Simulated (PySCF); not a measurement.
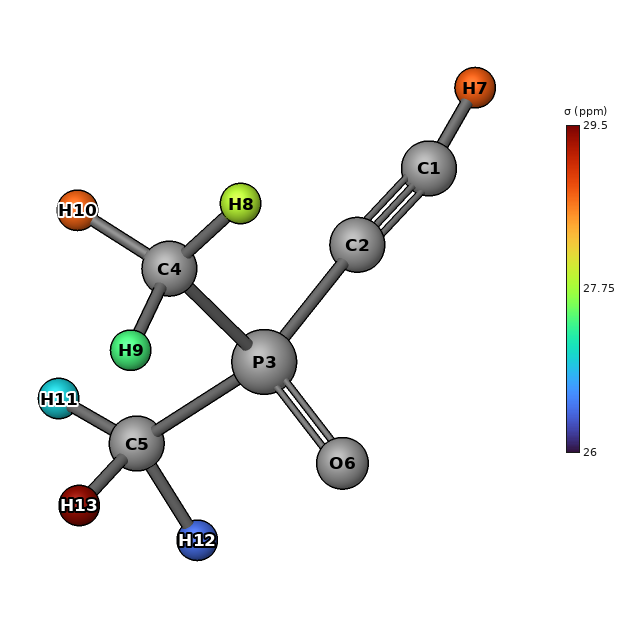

Atoms are coloured by their isotropic NMR shieldings (H only, the others grey). Geometry: a distorted geometry made from a computed GFN2-xTB structure, not a minimum. Properties computed with GIAO PBE0/pcSseg-1 NMR shielding, non-relativistic, gas phase (PySCF 2.14.0).

Which H atom is the most shielded (lowest chemical shift)?

H13 (29.38 ppm).

Which H atom is the least shielded (highest chemical shift)?

H12 (26.46 ppm).

How wide is the range of H shifts?

2.92 ppm.

Give the isotropic NMR shieldings of the H atoms atom by atom.

```csv
atom,σ (ppm)
H7,28.78
H8,27.87
H9,27.42
H10,28.74
H11,26.99
H12,26.46
H13,29.38
```

The PBE0/pcSseg-1 NMR shielding run behind this (13 atoms in its input) took 14 s on one thread of Arm Neoverse V1, with a peak memory of 0.7 GiB. The host was shared with other jobs.
